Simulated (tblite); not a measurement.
# Frequency calculation of C₆H₁₂AlF

System: C₆H₁₂AlF, SMILES C=C[CH2][Al]([F])[CH](C)C.
Method: GFN2-xTB harmonic vibrations, gas phase (tblite 0.8.0).

It belongs to a series of runs on one base structure; here: H on Al replaced by iPr.

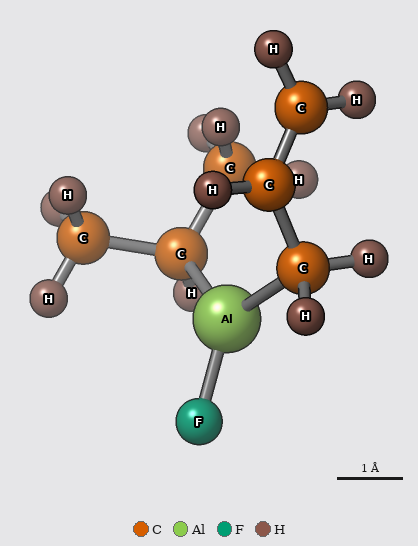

Fig. 1: The input geometry (ball-and-stick view, seen at a tilt). Sticks mark near contacts.

### Input file
```
{"job": {"kind": "ir", "xc": "GFN2-xTB", "basis": "xTB"}, "charge": 0, "multiplicity": 1}
C      2.556358     0.805536     1.011857
C      2.150119    -0.451415     0.924248
C      1.774121    -1.143113    -0.338671
Al    -0.221944    -1.386414    -0.512823
F     -0.747243    -2.912816    -0.886095
C     -1.598642     0.065113    -0.240498
C     -0.926411     1.443050    -0.228849
C     -2.426024    -0.142299     1.039004
H      2.650573     1.431754     0.139542
H      2.805987     1.260745     1.955176
H      2.063557    -1.048416     1.825723
H      2.210455    -2.151784    -0.359978
H      2.181560    -0.590639    -1.193416
H     -2.313365     0.047968    -1.080973
H     -0.387505     1.616268    -1.160140
H     -0.211403     1.513778     0.588878
H     -1.665477     2.236076    -0.106312
H     -2.889508    -1.129196     1.040741
H     -3.215290     0.607007     1.113996
H     -1.795065    -0.060524     1.923132
```

The first line tells a small driver script what to run in tblite; the rest is the geometry in Å.

Run on 1 CPU thread, shared host.

Launched with:
```bash
OMP_NUM_THREADS=1 python <driver script> task.json out
```

### Output
```
mode    cm-1     km/mol
  1      -9.3      0.16
  2      23.1      2.03
  3      68.0      1.68
  4      77.4      1.11
  5      97.9      0.59
  6     136.8     13.56
  7     150.7      3.02
  8     215.9      1.20
  9     220.9     13.73
 10     252.8      4.33
 11     272.9     15.95
 12     373.6     14.74
 13     390.2      9.91
 14     468.0      4.55
 15     592.8     82.66
 16     613.2     54.01
 17     674.9     65.05
 18     775.0    179.02
 19     870.1     19.73
 20     910.2      8.39
 21     927.7      7.12
 22     942.8     12.04
 23     975.6      6.64
 24     987.0      1.82
 25    1007.6      5.55
 26    1018.7     25.55
 27    1088.9     56.99
 28    1106.3      1.48
 29    1157.6      3.67
 30    1174.2      5.14
 31    1224.4     24.35
 32    1287.8      0.15
 33    1295.5      5.22
 34    1401.2      1.22
 35    1401.6      6.43
 36    1414.4      0.70
 37    1429.7      2.37
 38    1489.2      0.10
 39    1496.1      2.79
 40    1500.4      4.40
 41    1504.8      1.77
 42    1692.9     39.88
 43    2820.8     58.80
 44    2870.1     31.44
 45    2908.4     18.81
 46    2983.1      0.70
 47    2987.0    110.16
 48    2996.0     35.33
 49    3000.3     23.93
 50    3008.9     21.10
 51    3021.1     25.49
 52    3022.4     44.79
 53    3095.7     23.10
 54    3121.7     53.90
```

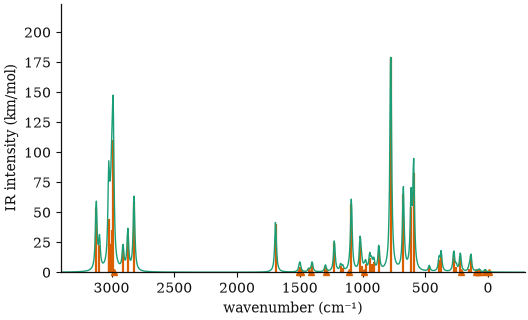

Fig. 2: Harmonic infrared spectrum, unscaled: sticks (degenerate modes added up, dark ones marked on the axis) with a Lorentzian envelope of 16 cm⁻¹ full width, scaled to the tallest stick; imaginary modes are drawn at negative wavenumbers. 54 modes from 9i to 3122 cm⁻¹, 1 imaginary beyond 8i (9i cm⁻¹): not a clean minimum; so soft a mode can be a shallow saddle, an incomplete relaxation or noise of the force constants. The strongest line is at 775 cm⁻¹ (179 km/mol).

### Summary

```json
{"quantity": "outcome", "value": "converged"}
{"quantity": "total energy", "value": "−674.5832 eV"}
{"quantity": "zero-point energy", "value": "100.8480 kcal/mol"}
{"quantity": "wall time", "value": "1.4 s"}
{"quantity": "peak memory", "value": "0.18 GiB"}
```

Hardware: one thread of Arm Neoverse N1. The machine was shared with other jobs.
